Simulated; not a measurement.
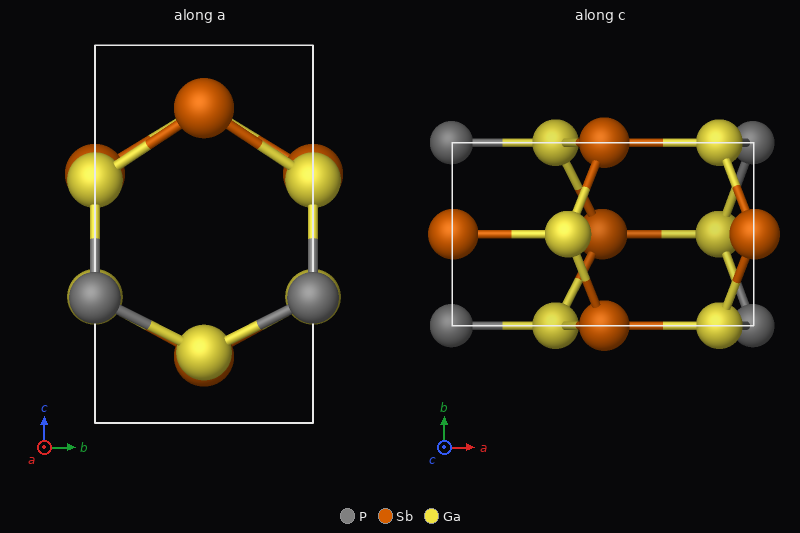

The crystal in a ball-and-stick representation, seen along the a axis and along the c axis. The box is the conventional unit cell; atoms on or close to its faces, edges and corners are drawn wherever they repeat.

Ga4Sb3P, space group Pm (No. 6), a = 6.92 Å, b = 4.20 Å, c = 7.28 Å, α = 90.00°, β = 90.06°, γ = 90.00°.

Calculation details: difference of finished runs, DFT, HSE06, plane waves, PAW; a kinetic-energy cutoff of 420 eV.

### Does it come out as a metal, or with a gap?

A semiconductor at this level, with a gap of 0.20 eV.

The initial geometry was a structure type filled with these elements by a generator (whether the compound takes this form wasn't checked). Earlier steps of the study, as a rule a relaxation of our own, may have changed the cell and positions, so they can lie some per cent off the listed ones. An electronic-structure calculation with the program was run on it.
